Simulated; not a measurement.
## Atomic calculation for Lr²⁺

- system: the Lr²⁺ ion in the configuration [Rn] 5f14 7s1 (high spin).
- method: scalar-relativistic Kohn-Sham, LB94 model potential, spin-polarised, spherical densities, finite nucleus (the in-house radial solver)

## The program's output
```
1s      1   1.0000       -5667.82833315
2s      1   1.0000       -1110.57979783
2p      1   3.0000        -879.91532092
3s      1   1.0000        -291.01374355
3p      1   3.0000        -228.60299012
3d      1   5.0000        -183.66741477
4s      1   1.0000         -79.50933203
4p      1   3.0000         -59.29522471
4d      1   5.0000         -42.19033015
4f      1   7.0000         -25.21721067
5s      1   1.0000         -19.24085954
5p      1   3.0000         -12.63813874
5d      1   5.0000          -6.70287442
5f      1   7.0000          -1.32622603
6s      1   1.0000          -3.51435107
6p      1   3.0000          -1.97572622
7s      1   1.0000          -0.87795094
6d      1   0.0000          -0.80326133
7p      1   0.0000          -0.59812475
6f      1   0.0000          -0.30576839
1s      2   1.0000       -5667.82740962
2s      2   1.0000       -1110.57932415
2p      2   3.0000        -879.91495893
3s      2   1.0000        -291.01330442
3p      2   3.0000        -228.60259421
3d      2   5.0000        -183.66707009
4s      2   1.0000         -79.50881676
4p      2   3.0000         -59.29486196
4d      2   5.0000         -42.18998013
4f      2   7.0000         -25.21678701
5s      2   1.0000         -19.24004072
5p      2   3.0000         -12.63747711
5d      2   5.0000          -6.70219885
5f      2   7.0000          -1.32763979
6s      2   1.0000          -3.51514253
6p      2   3.0000          -1.98614154
7s      2   0.0000          -0.92280140
6d      2   0.0000          -0.83800652
7p      2   0.0000          -0.63356705
6f      2   0.0000          -0.32675666
Etot None
Ekin 46722.28130344975
Encl -97315.89547321698
Eh 13682.700188024462
Exc None
err 8.062084943722326e-09
it 15
```

## Orbitals

| orbital | occupation | energy (eV) | ⟨r⟩ (bohr) | outer maximum (bohr) |
| --- | --- | --- | --- | --- |
| 1s up | 1 | −154229.5 | 0.01141 | 0.00648 |
| 1s down | 1 | −154229.4 | 0.01141 | 0.00648 |
| 2s up | 1 | −30220.4 | 0.04783 | 0.0401 |
| 2s down | 1 | −30220.4 | 0.04783 | 0.0401 |
| 2p up | 3 | −23943.7 | 0.04626 | 0.0356 |
| 2p down | 3 | −23943.7 | 0.04626 | 0.0356 |
| 3s up | 1 | −7918.9 | 0.1239 | 0.115 |
| 3s down | 1 | −7918.9 | 0.1239 | 0.115 |
| 3p up | 3 | −6220.6 | 0.1309 | 0.120 |
| 3p down | 3 | −6220.6 | 0.1309 | 0.120 |
| 3d up | 5 | −4997.8 | 0.1199 | 0.0991 |
| 3d down | 5 | −4997.8 | 0.1199 | 0.0991 |
| 4s up | 1 | −2163.6 | 0.2658 | 0.254 |
| 4s down | 1 | −2163.5 | 0.2658 | 0.254 |
| 4p up | 3 | −1613.5 | 0.2916 | 0.278 |
| 4p down | 3 | −1613.5 | 0.2916 | 0.278 |
| 4d up | 5 | −1148.1 | 0.3009 | 0.280 |
| 4d down | 5 | −1148.0 | 0.3009 | 0.280 |
| 4f up | 7 | −686.195 | 0.2891 | 0.238 |
| 4f down | 7 | −686.184 | 0.2891 | 0.238 |
| 5s up | 1 | −523.570 | 0.5333 | 0.512 |
| 5s down | 1 | −523.548 | 0.5333 | 0.512 |
| 5p up | 3 | −343.901 | 0.6095 | 0.578 |
| 5p down | 3 | −343.883 | 0.6095 | 0.578 |
| 5d up | 5 | −182.395 | 0.7017 | 0.643 |
| 5d down | 5 | −182.376 | 0.7017 | 0.643 |
| 6s down | 1 | −95.652 | 1.166 | 1.07 |
| 6s up | 1 | −95.630 | 1.164 | 1.07 |
| 6p down | 3 | −54.046 | 1.490 | 1.31 |
| 6p up | 3 | −53.762 | 1.480 | 1.31 |
| 5f down | 7 | −36.127 | 0.9829 | 0.763 |
| 5f up | 7 | −36.088 | 0.9781 | 0.763 |
| 7s down | 0 | −25.111 | 2.836 | 2.58 |
| 7s up | 1 | −23.890 | 2.852 | 2.57 |
| 6d down | 0 | −22.803 | 2.301 | 1.91 |
| 6d up | 0 | −21.858 | 2.276 | 1.87 |
| 7p down | 0 | −17.240 | 3.661 | 3.38 |
| 7p up | 0 | −16.276 | 3.756 | 3.43 |
| 6f down | 0 | −8.892 | 4.903 | 4.32 |
| 6f up | 0 | −8.320 | 5.303 | 4.68 |

## Slater integrals of the outer shells (hartree)

```tsv
integral	value
F0(7s,7s)	0.3155
F0(7s,5f)	0.3985
G3(7s,5f)	0.0228
F0(7s,6p)	0.3802
G1(7s,6p)	0.0470
F0(7s,6s)	0.3918
G0(7s,6s)	0.0176
F0(5f,5f)	0.9314
```

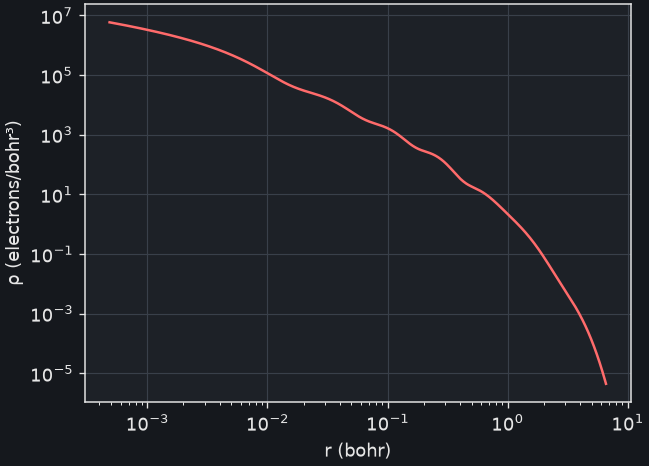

**Figure 1.** The electron density ρ(r) on a logarithmic scale. The density falls from 5.9×10⁶ electrons/bohr³ at the inner end (r = 0.00049 bohr) to 0.001 at r = 3.93 bohr, a common measure of the size of an atom or ion. The highest occupied orbital, 7s up (⟨r⟩ = 2.85 bohr, −23.9 eV), is also the most diffuse and sets the fall-off far out: over the last part drawn ln ρ falls by 2.1 per bohr, against 2√(−2ε) = 2.7 for the pure exponential. The steps in the slope mark the shells; the radial density has its minima at 0.014, 0.063, 0.18 and 0.49 bohr.

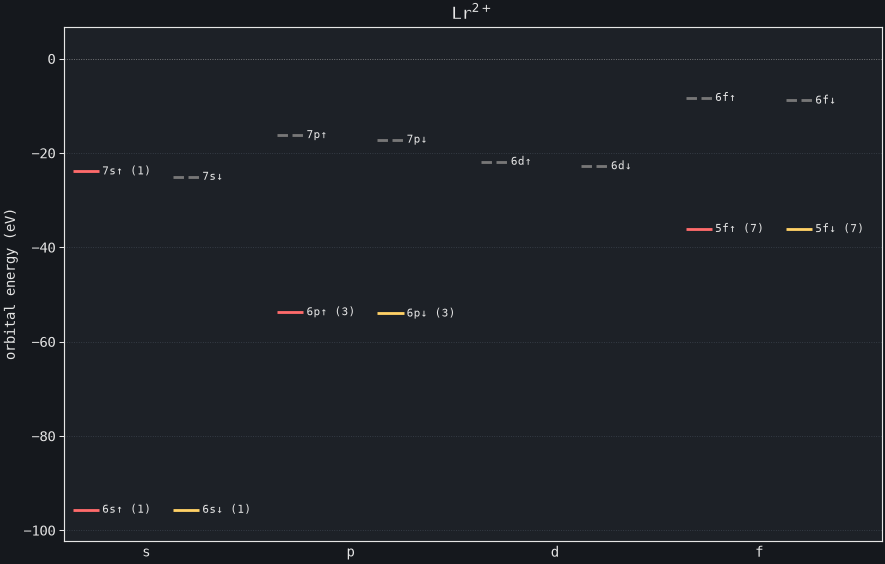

**Figure 2.** The outer levels are drawn (occupations in brackets, up spins at the left of each column and down spins at the right, empty levels dashed). The highest occupied level is 7s up at −23.9 eV. From the top down the occupied levels run 7s up (−23.9 eV), 5f up (−36.1 eV), 5f down (−36.1 eV), 6p up (−53.8 eV), 6p down (−54.0 eV), 6s up (−95.6 eV), 6s down (−95.7 eV). The lowest empty level drawn is 7s down at −25.1 eV. The largest exchange splitting (down less up) among the shells drawn in both spins is that of 7s, −1.22 eV. The order isn't aufbau: the empty 7s down level lies under the highest occupied one.

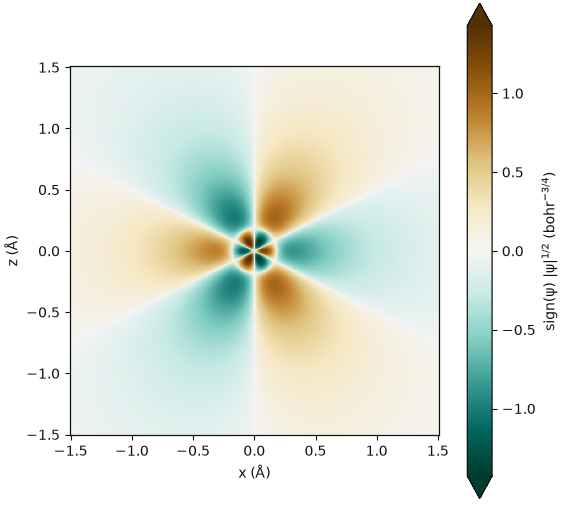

**Figure 3.** One occupied orbital of down spin is shown. In the xz plane through the nucleus, the colour gives the signed square root of ψ. (1 bohr = 0.529 Å.) The radial function comes from the spherical calculation and is multiplied by a real spherical harmonic; the overall sign is chosen so that the largest lobe of P(r) is positive; at the scalar-relativistic level it is the large component. It is 5f(xz²) of down spin. It has the nodal plane yz and two cones about z and 1 radial node, at r = 0.349 bohr. The outermost maximum of P² lies at 0.763 bohr, ⟨r⟩ = 0.983 bohr, 90 % of the charge lies within 1.56 bohr, and the eigenvalue is −36.1 eV, with 7 electrons in the shell for this spin.

## The input
```
Z 103
configuration [Rn] 5f14 7s1 6d0 7p0 6f0
relativity scalar-relativistic
functional lda,pw
spin polarised
nucleus finite rms 5.9465 fm
c 137.035999084
```

Energies in input and log are in hartree, lengths in bohr (the nuclear radius in fm).

## Summary

```tsv
quantity	value
outcome	converged
kinetic energy	46722.2813 hartree
electron–nucleus energy	−97315.8955 hartree
Hartree energy	13682.7002 hartree
radius at density 0.001 e/bohr³	3.93 bohr
SCF iterations	15
hardware	1 CPU thread, shared host
wall time	13 s
```
